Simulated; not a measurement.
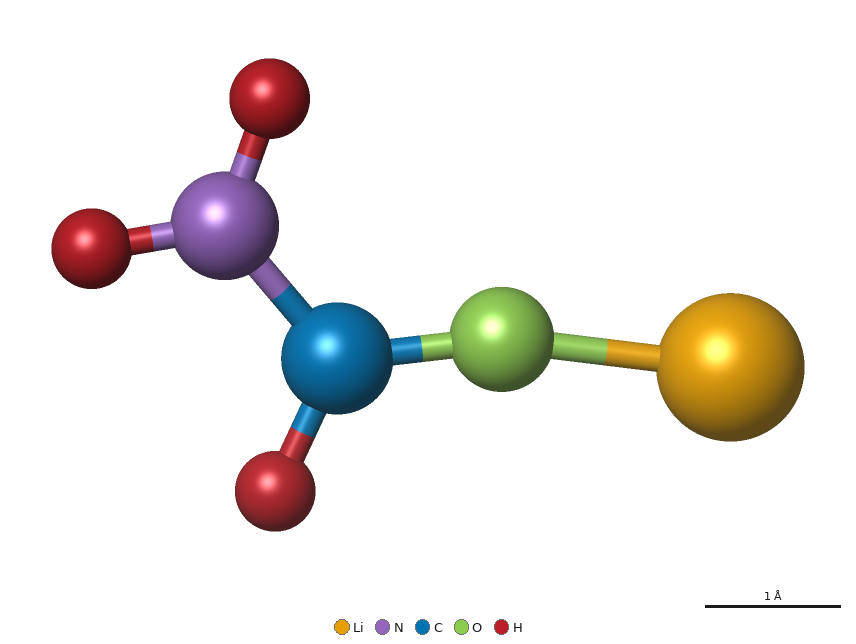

The picture shows a molecular structure as a ball-and-stick model. Every bond is drawn as one stick, whatever its order.

State: charge +1, singlet.

What does the picture show?

Formula CH3LiNO(+). This geometry has Cs symmetry. All atoms lie on one plane. Coordination, clear cases only: 1 N trigonal planar; 1 C trigonal planar.

The parts below concern this one geometry. Atoms keep their numbers from picture to picture. The computed structure is the end point of a PBE0-D4/def2-TZVP optimisation.

Vibrations

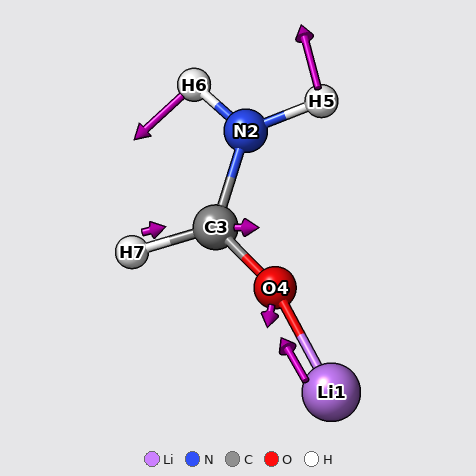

The arrows show one normal mode. Harmonic vibrations computed with RKS PBE0-D4/def2-TZVP at a stationary point of the same level.

> At what wavenumber does it lie?

658 cm⁻¹; it is mode 5 of 15 counted from the lowest.

Electronic properties

Properties computed with RKS revPBE-D4/def2-TZVPPD.

> Give the dispersion correction at this level.

−26.4 kJ/mol.

Charges

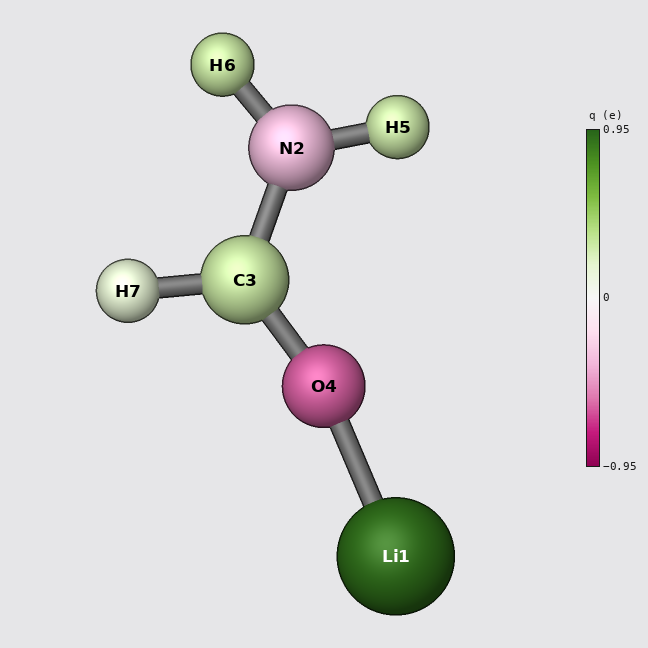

Atoms are coloured by their Mulliken charges. Level of theory: RKS PBE0-D4/def2-TZVP.

List the Mulliken charges.

| atom | value (e) |
| --- | --- |
| Li1 | 0.90 |
| N2 | −0.34 |
| C3 | 0.30 |
| O4 | −0.61 |
| H5 | 0.29 |
| H6 | 0.30 |
| H7 | 0.16 |

Thermal motion

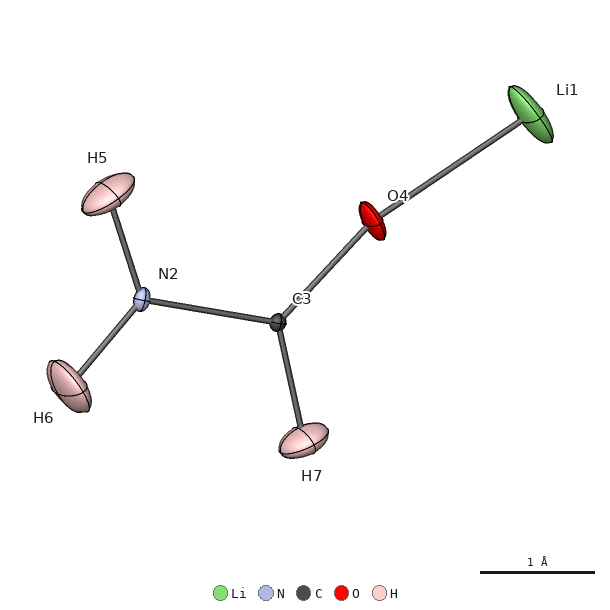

Displacement ellipsoids at the 50 % level, from the internal vibrations of the free molecule (harmonic, no overall translation or rotation; no half-axis is drawn under 0.075 Å). Vibrations computed with RKS PBE0-D4/def2-TZVP. Temperature: 400 K.

Give the displacement parameters, one line for each set of equivalent atoms.

| atom | U_eq (Å²) | rms amplitudes (Å) |
| --- | --- | --- |
| Li1 | 0.0230 | 0.067, 0.151, 0.204 |
| N2 | 0.0025 | 0.029, 0.043, 0.069 |
| C3 | 0.0014 | 0.028, 0.031, 0.051 |
| O4 | 0.0104 | 0.027, 0.121, 0.125 |
| H5 | 0.0214 | 0.080, 0.164, 0.176 |
| H6 | 0.0286 | 0.079, 0.173, 0.223 |
| H7 | 0.0188 | 0.081, 0.151, 0.164 |

Mulliken values depend strongly on the basis set and can even reverse the polarity of a bond.

Wall time of the runs with 7 atoms in the input: revPBE-D4/def2-TZVPPD, 2 s; PBE0-D4/def2-TZVP relaxation, 16 s; PBE0-D4/def2-TZVP vibrational analysis, 52 s. They ran on 2 threads of Arm Neoverse V1. Launch command: `dft run in.yaml --threads 2 --pin off --events-out ev --progress --plain --max-ram 5222MiB`. The times give a sense of scale, and aren't a controlled comparison. The hosts were shared, so the times are rough. The program was a development build.
